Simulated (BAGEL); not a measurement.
# HF/3-21G (density fitting with qzvpp-jkfit) run of CHF3O (SMILES OC(F)(F)F)

Aim: the vertical electron affinity of CHF3O at HF/3-21G (density fitting with qzvpp-jkfit), from 2 runs. 

The results are computed with BAGEL 1.2.2.

2 further runs of the same task are left out: 2 set aside as unsound or not needed.

## (1) The structure to begin with

CHF3O: 6 atoms, total charge 0, spin state singlet. SMILES: `OC(F)(F)F`. The coordinates come from a PBE0-D4/def2-TZVP relaxation.

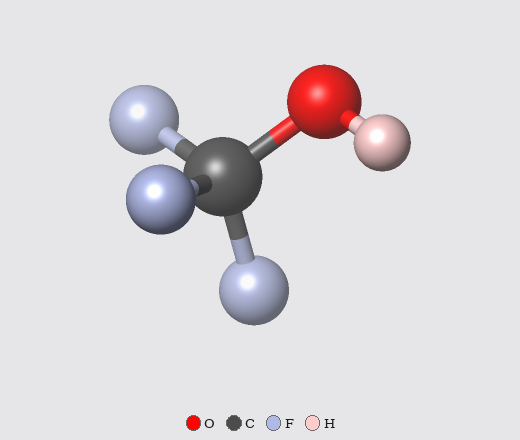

Viewed from a chosen angle; oxygen red, carbon dark grey, fluorine light blue, hydrogen pink.

## (2) The energy at HF/3-21G (density fitting with qzvpp-jkfit)

Contents of hf.json:

```json
{ "bagel": [

{
  "title": "molecule",
  "basis": "3-21g",
  "df_basis": "qzvpp-jkfit",
  "angstrom": true,
  "geometry": [
    { "atom": "O", "xyz": [   -0.272600,    0.227700,    1.031400 ] },
    { "atom": "C", "xyz": [    0.125200,   -0.213300,   -0.170600 ] },
    { "atom": "F", "xyz": [   -0.888500,   -0.292300,   -1.043300 ] },
    { "atom": "F", "xyz": [    0.648600,   -1.415600,   -0.023800 ] },
    { "atom": "F", "xyz": [    1.044300,    0.587700,   -0.726600 ] },
    { "atom": "H", "xyz": [   -0.657000,    1.105900,    0.933000 ] }
  ]
},
{
  "title": "hf",
  "charge": 0
},
{
  "title": "print",
  "file": "orbitals.molden",
  "orbitals": true
}

]}
```

Run with:

```sh
$ BAGEL_NUM_THREADS=1 BAGEL hf.json > hf.out
```

The program printed:

```text
* using 1 threads per process

  ===============================================================
  ===============================================================

  *** Geometry ***

  { "atom" : "O", "xyz" : [     -0.515139,      0.430291,      1.949064 ] },
  { "atom" : "C", "xyz" : [      0.236594,     -0.403079,     -0.322387 ] },
  { "atom" : "F", "xyz" : [     -1.679022,     -0.552367,     -1.971551 ] },
  { "atom" : "F", "xyz" : [      1.225676,     -2.675096,     -0.044975 ] },
  { "atom" : "F", "xyz" : [      1.973441,      1.110592,     -1.373075 ] },
  { "atom" : "H", "xyz" : [     -1.241550,      2.089848,      1.763114 ] },

  Number of auxiliary basis functions:      401

  Since a DF basis is specified, we compute 2- and 3-index integrals:
    o Being stored without compression. Storage requirement is 0.007 GB

  Number of basis functions:       47
  Number of electrons      :       42

    * METHOD: MOLECULE                             0.11

  *** RHF ***

  === Nuclear Repulsion ===
   206.3720189664

      * DIIS with orbital gradients will be used.

  === RHF iteration (3-21g) ===
      0       -409.17573117          0.03867165           0.02
      1       -409.35326365          0.02165201           0.02
      2       -409.41543033          0.00140223           0.02
      3       -409.41617473          0.00028636           0.02
      4       -409.41620308          0.00011942           0.02
      5       -409.41620629          0.00002112           0.02
      6       -409.41620643          0.00000318           0.02
      7       -409.41620644          0.00000115           0.02
      8       -409.41620644          0.00000042           0.02
      9       -409.41620644          0.00000010           0.02
     10       -409.41620644          0.00000003           0.02
     11       -409.41620644          0.00000001           0.02
    * SCF iteration converged.

    * Permanent dipole moment:
           (    0.414629,    -0.846336,    -0.174884) a.u.

    * METHOD: HF                                   0.33

    * METHOD: PRINT                                0.01

  ===============================================================
```

Wall time 0.62 s (1 thread of Arm Neoverse V1, shared host).

## (3) The doublet anion at the same level

Contents of calc.json:

```json
{ "bagel" : [

{
  "title" : "molecule",
  "basis" : "3-21g",
  "df_basis" : "qzvpp-jkfit",
  "angstrom" : "true",
  "geometry" : [
    { "atom" : "O", "xyz" : [   -0.272600,    0.227700,    1.031400 ] },
    { "atom" : "C", "xyz" : [    0.125200,   -0.213300,   -0.170600 ] },
    { "atom" : "F", "xyz" : [   -0.888500,   -0.292300,   -1.043300 ] },
    { "atom" : "F", "xyz" : [    0.648600,   -1.415600,   -0.023800 ] },
    { "atom" : "F", "xyz" : [    1.044300,    0.587700,   -0.726600 ] },
    { "atom" : "H", "xyz" : [   -0.657000,    1.105900,    0.933000 ] }
  ]
},
{
  "title" : "uhf",
  "charge" : -1,
  "nopen" : 1
},
{
  "title" : "print",
  "file" : "orbitals.molden",
  "orbitals" : "true"
}

]}
```

Run with:

```sh
$ BAGEL_NUM_THREADS=1 BAGEL calc.json > calc.out
```

The program printed:

```text
* using 1 threads per process

  ===============================================================
  ===============================================================

  *** Geometry ***

  { "atom" : "O", "xyz" : [     -0.515139,      0.430291,      1.949064 ] },
  { "atom" : "C", "xyz" : [      0.236594,     -0.403079,     -0.322387 ] },
  { "atom" : "F", "xyz" : [     -1.679022,     -0.552367,     -1.971551 ] },
  { "atom" : "F", "xyz" : [      1.225676,     -2.675096,     -0.044975 ] },
  { "atom" : "F", "xyz" : [      1.973441,      1.110592,     -1.373075 ] },
  { "atom" : "H", "xyz" : [     -1.241550,      2.089848,      1.763114 ] },

  Number of auxiliary basis functions:      401

  Since a DF basis is specified, we compute 2- and 3-index integrals:
    o Being stored without compression. Storage requirement is 0.007 GB

  Number of basis functions:       47
  Number of electrons      :       42

    * METHOD: MOLECULE                             0.11

  *** Open-shell HF ***

  === Nuclear Repulsion ===
   206.3720189664

      * DIIS with orbital gradients will be used.

  === UHF iteration (3-21g) ===
      0       -408.94903551          0.07918134           0.04
      1       -409.13506155          0.04538932           0.04
      2       -409.18727719          0.02495183           0.04
      3       -409.20896231          0.00118713           0.04
      4       -409.20932358          0.00048567           0.04
      5       -409.20938270          0.00012434           0.04
      6       -409.20939225          0.00005795           0.04
      7       -409.20939548          0.00002494           0.04
      8       -409.20939642          0.00000568           0.04
      9       -409.20939648          0.00000198           0.04
     10       -409.20939649          0.00000091           0.04
     11       -409.20939649          0.00000030           0.04
     12       -409.20939650          0.00000008           0.04
     13       -409.20939650          0.00000004           0.04
     14       -409.20939650          0.00000002           0.04
     15       -409.20939650          0.00000001           0.04
    * SCF iteration converged.

    * S^2 (UHF) is 0.7518

    * Permanent dipole moment:
           (   -0.904890,     1.428697,     1.548761) a.u.

    * METHOD: UHF                                  0.77

    * METHOD: PRINT                                0.01

  ===============================================================
```

Wall time 1 s (1 thread of Arm Neoverse V1, shared host).

## (4) What came out

At HF/3-21G (density fitting with qzvpp-jkfit):

```
                                         quantity          value
                      singlet CHF3O: total energy  -409.41621 Eh
                     singlet CHF3O: dipole moment         2.44 D
                       singlet CHF3O: HOMO energy      -15.52 eV
                       singlet CHF3O: LUMO energy        6.33 eV
                     singlet CHF3O: HOMO–LUMO gap       21.85 eV
                      doublet anion: total energy  -409.20940 Eh
                              doublet anion: ⟨S²⟩          0.752
vertical electron affinity (to the doublet anion)      -5.628 eV
```

In words: The anion lies 5.63 eV (130 kcal/mol) above the neutral: the electron isn't bound at this level, and such a value depends on the basis. Without diffuse functions anions come out too high. Hartree–Fock misses the correlation that binds many anions.
